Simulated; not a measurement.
## 1T-VSeTe monolayer: dipole of the cell against applied field, fitted and tested on a withheld row

System: 1T-VSeTe monolayer, 1 Te, 1 V and 1 Se in the cell. Cell as run: a = 3.440, b = 3.440, c = 21.303 Å, angles 90.0, 90.0, 120.0°, 3 atoms. From the study “1T-VSeTe monolayer in a perpendicular field”.

Method: plane-wave DFT, PBE-D4, built-in PAW; response to a field along the normal, atoms held. The program's warnings: xc potential rough in thin density. There is no gap over 0.03 eV, with or without the field. For an open d or f shell that can be the fault of a semilocal functional without a Hubbard term. Spin-orbit coupling is left out, which matters for the bands of elements this heavy.

Computed values, one withheld:

```
applied field (V/Å)  dipole of the cell (e·Å)
              -0.05                   -0.0480
                  0                   -0.0316
               0.05                         ?
                0.1                    0.0013
                0.2                    0.0341
                0.3                    0.0670
```

Fit the rows given and predict the dipole of the cell at applied field = 0.05 V/Å.

**Law.** In a weak field the induced dipole is proportional to the field, so the points should lie on a straight line whose intercept is the permanent dipole. In symbols, p = c0 + c1 F, with dipole of the cell in e·Å.

**Fit.** Least squares on 5 rows: the means are 0.11 for F and 0.00456 for the value; the sums about the means are Sxx = 0.082 and Sxy = 0.026942. So c1 = Sxy/Sxx = 0.328561 and c0 = 0.00456 − c1 × 0.11 = -0.031582.

```
applied field (V/Å)  computed       fit  computed − fit
              -0.05   -0.0480  -0.04801         0.00001
                  0   -0.0316  -0.03158        -0.00002
                0.1    0.0013   0.00127         0.00003
                0.2    0.0341   0.03413        -0.00003
                0.3    0.0670   0.06699         0.00001
```

The slope, 0.329 e Å²/V, is the response of the cell; times 14.40 eV Å it is a polarisability volume α of 4.73 Å³. Over the cell's area of 10.25 Å², 4πα/A = 5.8 Å, which in a slab model is d (1 − 1/ε).

**Prediction.** At applied field = 0.05 V/Å the law predicts -0.01515 e·Å. The computed value is -0.0151 e·Å, within one unit of its last digit of the prediction. The row lies between fitted rows, so this is an interpolation. The miss is of the size of the rounding of the printed values.

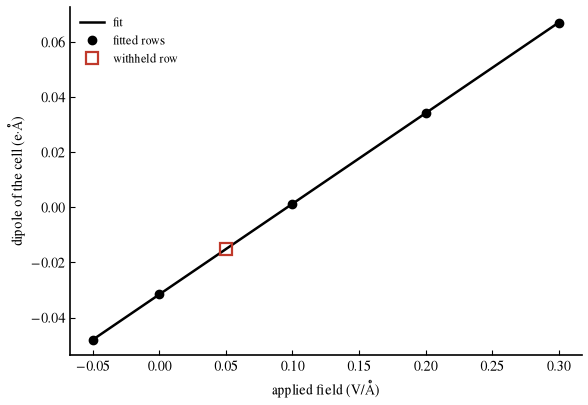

The rows, the fitted law and the withheld row.

Wall times in the study that this comes from, which may hold more runs than are used here (PBE-D4, spin-polarised, VTeSe, 3 atoms, k-mesh 18×18×1, cutoff 420 eV), all on 4 threads of Intel Xeon Platinum 8488C (Sapphire Rapids), shared host:

| run | runs | wall time |
| --- | --- | --- |
| SCF, bands and DOS | 2 | 22 to 29 s each |
| SCF and bands | 4 | 15 to 16 s each |

[Logs are printed without paths, hosts, clocks, repeated set-up lines and the standing remarks that a program may print on its own settings, such as how far it seeks lower states.]

[Hosts, paths, dates, database ids (printed as entryN), source tags and the programs' standing remarks are cut or masked in the printed files.]

[Maps of the electrostatic potential energy from the program leave out the sawtooth potential of an applied field or a dipole correction, so their vacuum need not be flat; planar profiles and work functions include it.]
